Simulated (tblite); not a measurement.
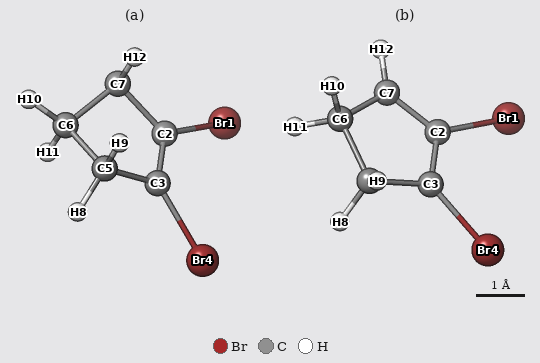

The structure of C5H5Br2 (multiplicity 2) before (left) and after (right) a relaxation, at one scale.

Style: ball-and-stick. Shown at a tilt.

All numbers below come from GFN2-xTB geometry optimisation, gas phase (tblite). 

Q: Describe what moved and what it gained.

A: Over 60 geometry steps the energy falls by 1.734 eV. The largest move after the best rigid fit is that of H12, 1.69 Å. Largest moves by element: H 1.69 Å, Br 0.51 Å, C 0.32 Å. Near-neighbour distances that change, for instance: Br1–Br4 3.725 → 3.529 Å, C2–C7 1.498 → 1.369 Å, C7–H12 1.134 → 1.072 Å, C2–C3 1.345 → 1.388 Å. Among the angles between lasting bonds that change: C6–C7–H12 103.7° → 123.9°, C2–C7–H12 109.7° → 126.1°, C2–C7–C6 99.1° → 110.0°.

Timing: the GFN2-xTB geometry optimisation behind this (12 atoms in its input) needed 0.33 s of wall time on one thread of Arm Neoverse V2, with a peak memory of 0.23 GiB. The host was shared, so the time is rough.
